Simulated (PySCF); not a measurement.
## Electronic structure of C7H17NSi in real space

Input file:

```
{"job": {"kind": "nmr", "xc": "PBE0", "basis": "pcSseg-1"}, "charge": 0, "multiplicity": 1}
C     -2.501650    -1.187234    -0.395866
N     -1.215409    -1.024539    -1.050759
C     -0.139696    -0.407563    -0.262598
C      0.123596    -1.265744     0.972716
Si     1.383918    -0.500267    -1.443638
C      2.940069     0.258769    -0.664771
C     -0.459381     1.044253     0.074751
C      0.287634     1.833967     1.106712
C     -1.159170     1.508360     1.320213
H     -2.407997    -1.910848     0.411999
H     -3.205006    -1.587035    -1.125575
H     -2.913515    -0.254123     0.011796
H     -1.353532    -0.471029    -1.890484
H      0.224661    -2.303020     0.664074
H      1.043492    -0.960927     1.464172
H     -0.684871    -1.203586     1.697508
H      1.053894     0.246001    -2.668218
H      1.605741    -1.909452    -1.775027
H      3.254652    -0.286867     0.219753
H      3.763991     0.235588    -1.370543
H      2.781032     1.293577    -0.377274
H     -0.720786     1.599321    -0.823625
H      0.559358     2.854510     0.879633
H      1.011954     1.324459     1.722102
H     -1.408455     0.792404     2.087476
H     -1.885570     2.303638     1.228745
```

Run with:

```sh
OMP_NUM_THREADS=1 python probes_run.py task.json out
```

Geometry: GFN2-xTB.

All numbers below come from PBE0/pcSseg-1, SCF density, gas phase, non-relativistic in PySCF.

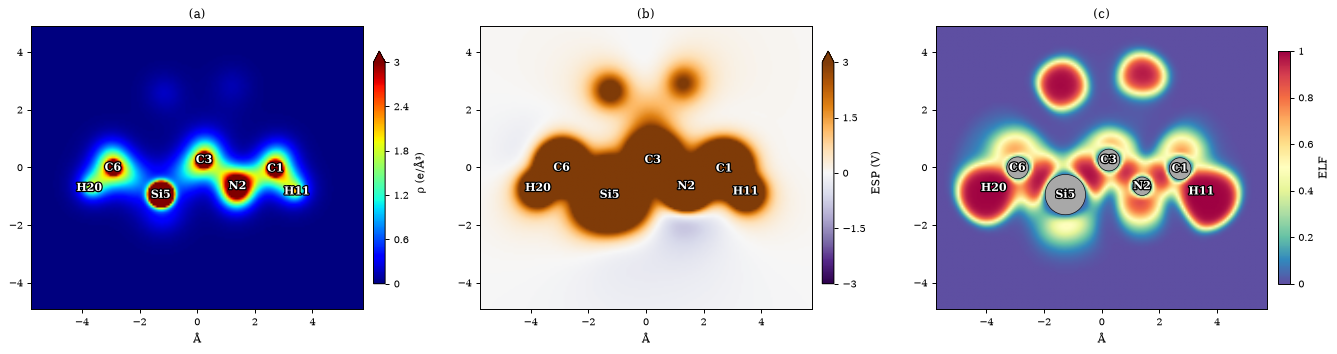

Figure 1. (a) total electron density; (b) molecular electrostatic potential; (c) ELF on the plane of atoms C1, N2 and C3. Grey discs cover the atomic cores in the ELF map.

Question: Read the bonding off the picture.

Answer: Atoms in the plane: C, N, Si and H.
C–N (1.45 Å): ρ at the midpoint is about 1.9 e/Å³; the ELF peaks at about 0.95 between the atoms, as expected for a covalent bond.
C–Si (1.90 Å): ρ at the midpoint is about 0.91 e/Å³; the ELF peaks at about 0.95 between the atoms, as expected for localised, covalent bonding.
C–H (1.09 Å): ρ at the midpoint is about 2 e/Å³; the ELF climbs to about 1 towards the hydrogen, as it does in any bond to H: a covalent bond by its length.
In this plane, outside the dense part of the molecule, the potential is most negative (−0.9 V) near H13, which lies off the plane.

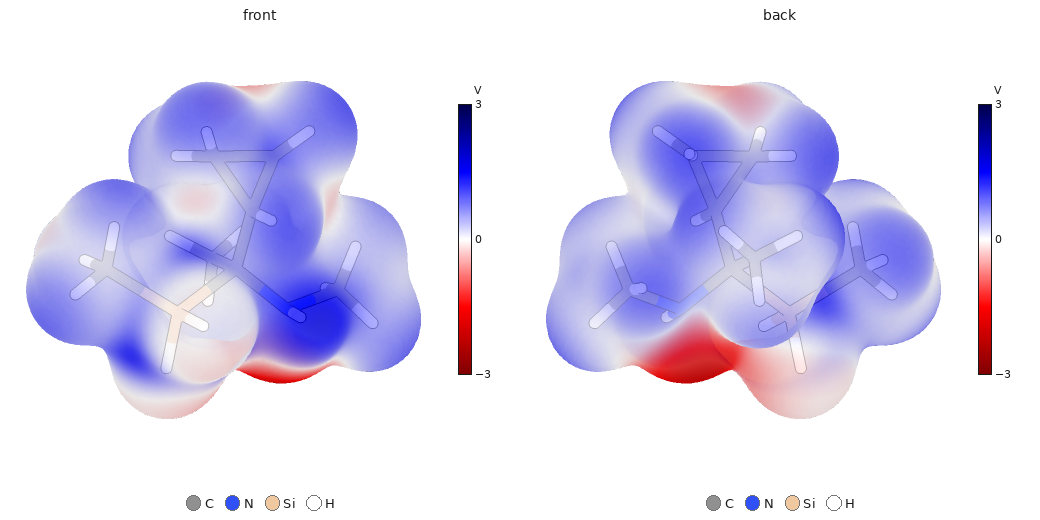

Figure 2. The molecular electrostatic potential painted on the density surface at 0.004 e/bohr³, seen from the front and from behind; red is negative and blue positive.

Question: Where is the surface potential most negative and most positive?

Answer: The most negative region (about −2.1 V) lies over N2, the most positive (about +1.6 V) over H13. N2 is a likely acceptor of a hydrogen bond.

Question: How polar is the molecule by this calculation?

Answer: Its dipole moment is 1.26 D.

Cost: the PBE0/pcSseg-1 NMR shielding run behind this (26 atoms in its input) took 2.3 min on one thread of Arm Neoverse N1, with a peak memory of 1.2 GiB. The host was shared, so the time is rough.
